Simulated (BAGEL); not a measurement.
**HF/3-21G (density fitting with qzvpp-jkfit) run of CHBClNO (SMILES O=C=NBCl)**

Aim: the energy change on altering one bond length of CHBClNO at HF/3-21G (density fitting with qzvpp-jkfit), from 2 runs. 

Program for the calculation: BAGEL 1.2.2.

1 further run of the same task is left out (set aside as unsound or not needed).

## Step 1: Starting point

CHBClNO: 6 atoms, total charge 0, spin state singlet. As SMILES, `O=C=NBCl`. The shape is that of a PBE0-D4/def2-TZVP optimisation. This is one conformer, not always the lowest.

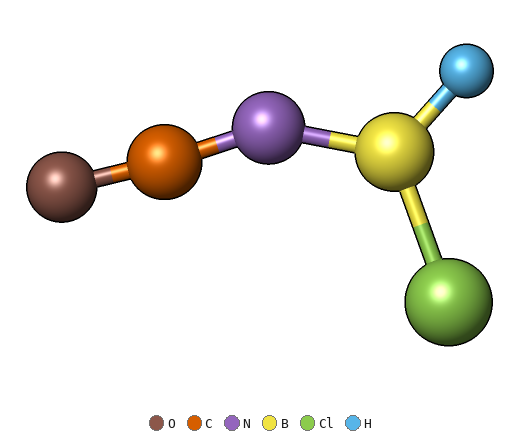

The structure, seen from a chosen angle (oxygen brown, carbon orange, nitrogen purple, boron yellow, chlorine green, hydrogen blue).

## Step 2: The energy at HF/3-21G (density fitting with qzvpp-jkfit)

The input, hf.json:

```json
{ "bagel" : [

{
  "title" : "molecule",
  "basis" : "3-21g",
  "df_basis" : "qzvpp-jkfit",
  "angstrom" : true,
  "geometry" : [
    { "atom" : "O", "xyz" : [      -0.576200,      -2.573500,      -0.042300 ] },
    { "atom" : "C", "xyz" : [      -0.208400,      -1.485700,       0.108200 ] },
    { "atom" : "N", "xyz" : [       0.227800,      -0.389200,       0.333900 ] },
    { "atom" : "B", "xyz" : [       0.287300,       0.988100,       0.065000 ] },
    { "atom" : "Cl", "xyz" : [      -0.690300,       1.696500,      -1.203300 ] },
    { "atom" : "H", "xyz" : [       1.001700,       1.700000,       0.692200 ] }
  ]
},

{
  "title" : "hf"
},

{
  "title" : "print",
  "file" : "orbitals.molden",
  "orbitals" : true
}

]}
```

Started as:

```bash
$ BAGEL_NUM_THREADS=1 BAGEL hf.json > hf.out
```

Output:

```text
* using 1 threads per process

  ===============================================================
  ===============================================================

  *** Geometry ***

  { "atom" : "O", "xyz" : [     -1.088860,     -4.863210,     -0.079935 ] },
  { "atom" : "C", "xyz" : [     -0.393819,     -2.807566,      0.204468 ] },
  { "atom" : "N", "xyz" : [      0.430480,     -0.735481,      0.630980 ] },
  { "atom" : "B", "xyz" : [      0.542918,      1.867238,      0.122832 ] },
  { "atom" : "Cl", "xyz" : [     -1.304478,      3.205920,     -2.273907 ] },
  { "atom" : "H", "xyz" : [      1.892939,      3.212534,      1.308068 ] },

  Number of auxiliary basis functions:      450

  Since a DF basis is specified, we compute 2- and 3-index integrals:
    o Being stored without compression. Storage requirement is 0.009 GB

  Number of basis functions:       51
  Number of electrons      :       44

    * METHOD: MOLECULE                             0.17

  *** RHF ***

  === Nuclear Repulsion ===
   167.8822992090

      * DIIS with orbital gradients will be used.

  === RHF iteration (3-21g) ===
      0       -648.59860717          0.02571870           0.03
      1       -648.69298595          0.01711444           0.03
      2       -648.73851593          0.00256702           0.03
      3       -648.73977127          0.00133997           0.03
      4       -648.74015111          0.00019781           0.03
      5       -648.74016559          0.00006120           0.03
      6       -648.74016825          0.00003022           0.03
      7       -648.74016926          0.00001122           0.03
      8       -648.74016940          0.00000535           0.03
      9       -648.74016942          0.00000265           0.03
     10       -648.74016943          0.00000117           0.03
     11       -648.74016943          0.00000033           0.03
     12       -648.74016943          0.00000013           0.03
     13       -648.74016943          0.00000004           0.03
     14       -648.74016943          0.00000002           0.03
     15       -648.74016943          0.00000001           0.03
    * SCF iteration converged.

    * Permanent dipole moment:
           (   -0.329987,    -0.009290,    -0.367052) a.u.

    * METHOD: HF                                   0.58

    * METHOD: PRINT                                0.00

  ===============================================================
```

It took 1.1 s on 1 thread of Intel Xeon Platinum 8488C (Sapphire Rapids), shared host; peak memory 0.08 GiB.

## Step 3: The distorted shape at the same level

The input, input.json:

```json
{ "bagel": [

{
  "title": "molecule",
  "basis": "3-21g",
  "df_basis": "qzvpp-jkfit",
  "angstrom": true,
  "geometry": [
    { "atom": "O", "xyz": [   -0.641635,   -2.737987,   -0.076157 ] },
    { "atom": "C", "xyz": [   -0.273835,   -1.650187,    0.074343 ] },
    { "atom": "N", "xyz": [    0.227800,   -0.389200,    0.333900 ] },
    { "atom": "B", "xyz": [    0.287300,    0.988100,    0.065000 ] },
    { "atom": "Cl", "xyz": [   -0.690300,    1.696500,   -1.203300 ] },
    { "atom": "H", "xyz": [    1.001700,    1.700000,    0.692200 ] }
  ]
},
{ "title": "hf" },
{ "title": "print", "file": "orbitals.molden", "orbitals": true }

]}
```

Started as:

```bash
$ BAGEL_NUM_THREADS=1 BAGEL input.json > input.out
```

Output:

```text
* using 1 threads per process

  ===============================================================
  ===============================================================

  *** Geometry ***

  { "atom" : "O", "xyz" : [     -1.212514,     -5.174046,     -0.143916 ] },
  { "atom" : "C", "xyz" : [     -0.517473,     -3.118401,      0.140488 ] },
  { "atom" : "N", "xyz" : [      0.430480,     -0.735481,      0.630980 ] },
  { "atom" : "B", "xyz" : [      0.542918,      1.867238,      0.122832 ] },
  { "atom" : "Cl", "xyz" : [     -1.304478,      3.205920,     -2.273907 ] },
  { "atom" : "H", "xyz" : [      1.892939,      3.212534,      1.308068 ] },

  Number of auxiliary basis functions:      450

  Since a DF basis is specified, we compute 2- and 3-index integrals:
    o Being stored without compression. Storage requirement is 0.009 GB

  Number of basis functions:       51
  Number of electrons      :       44

    * METHOD: MOLECULE                             0.14

  *** RHF ***

  === Nuclear Repulsion ===
   162.7322602361

      * DIIS with orbital gradients will be used.

  === RHF iteration (3-21g) ===
      0       -648.53197462          0.02812193           0.03
      1       -648.62704547          0.02062375           0.03
      2       -648.69218138          0.00219925           0.02
      3       -648.69335718          0.00130360           0.02
      4       -648.69370082          0.00028278           0.02
      5       -648.69372729          0.00008886           0.02
      6       -648.69373224          0.00004213           0.02
      7       -648.69373417          0.00001558           0.03
      8       -648.69373445          0.00000773           0.03
      9       -648.69373449          0.00000474           0.03
     10       -648.69373451          0.00000165           0.03
     11       -648.69373451          0.00000061           0.03
     12       -648.69373451          0.00000024           0.03
     13       -648.69373451          0.00000009           0.03
     14       -648.69373451          0.00000004           0.03
     15       -648.69373451          0.00000002           0.03
     16       -648.69373451          0.00000001           0.03
     17       -648.69373451          0.00000001           0.03
    * SCF iteration converged.

    * Permanent dipole moment:
           (   -0.207030,     0.516756,    -0.355961) a.u.

    * METHOD: HF                                   0.56

    * METHOD: PRINT                                0.00

  ===============================================================
```

It took 0.99 s on 1 thread of Intel Xeon Platinum 8488C (Sapphire Rapids), shared host; peak memory 0.08 GiB.

## Step 4: Results

Level: HF/3-21G (density fitting with qzvpp-jkfit).

| quantity | value |
| --- | --- |
| first shape: total energy | -648.74017 Eh |
| first shape: dipole moment | 1.25 D |
| first shape: HOMO energy | -12.32 eV |
| first shape: LUMO energy | 1.86 eV |
| first shape: HOMO–LUMO gap | 14.18 eV |
| distorted shape: total energy | -648.69373 Eh |
| distorted shape: dipole moment | 1.68 D |
| distorted shape: HOMO energy | -11.80 eV |
| distorted shape: LUMO energy | 1.82 eV |
| distorted shape: HOMO–LUMO gap | 13.63 eV |
| energy change with the C2–N3 bond stretched from 1.201 to 1.382 Å | 1.264 eV |

What this shows: With the C2–N3 bond stretched from 1.201 to 1.382 Å the energy rises by 1.26 eV (122 kJ/mol). The first shape isn't relaxed at this level, so the change isn't measured from a minimum.
